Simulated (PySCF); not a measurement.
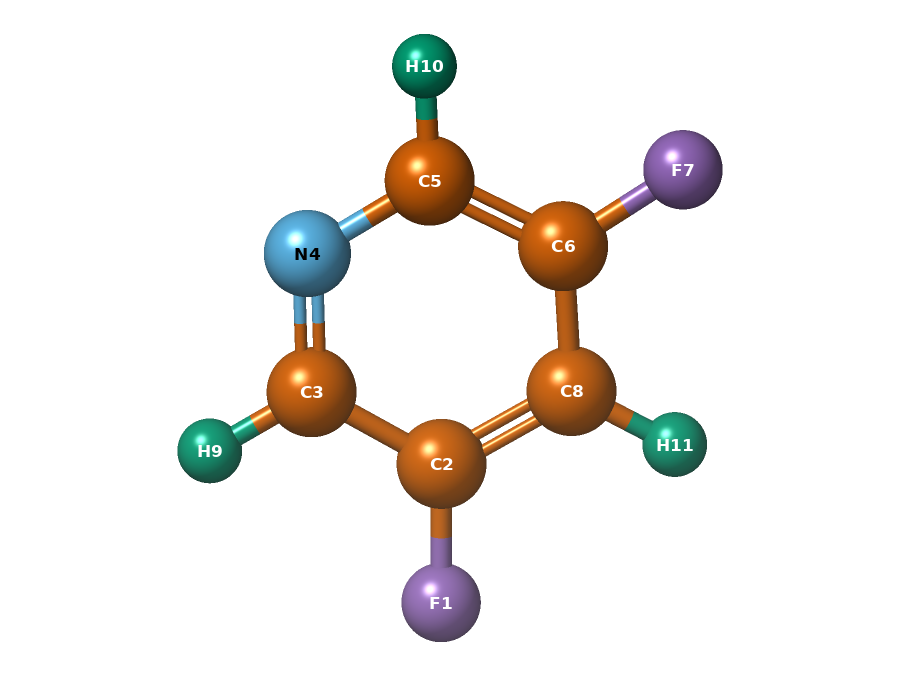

Atoms carry their numbers in the input. Computed geometry: PBE0-D3(BJ)/def2-SVP optimisation. No frequency run is at hand to confirm it as a minimum.

Which atoms are bonded, and how long are the bonds?

| bond | length (Å) | order |
| --- | --- | --- |
| F1–C2 | 1.326 | single |
| C2–C3 | 1.394 | aromatic |
| C2–C8 | 1.388 | aromatic |
| C3–N4 | 1.327 | aromatic |
| C3–H9 | 1.095 | single |
| N4–C5 | 1.327 | aromatic |
| C5–C6 | 1.394 | aromatic |
| C5–H10 | 1.095 | single |
| C6–F7 | 1.326 | single |
| C6–C8 | 1.388 | aromatic |
| C8–H11 | 1.091 | single |

Run time: the PBE0-D3(BJ)/def2-SVP geometry optimisation behind this (11 atoms in its input) needed 28 s of wall time on one thread (processor not recorded).
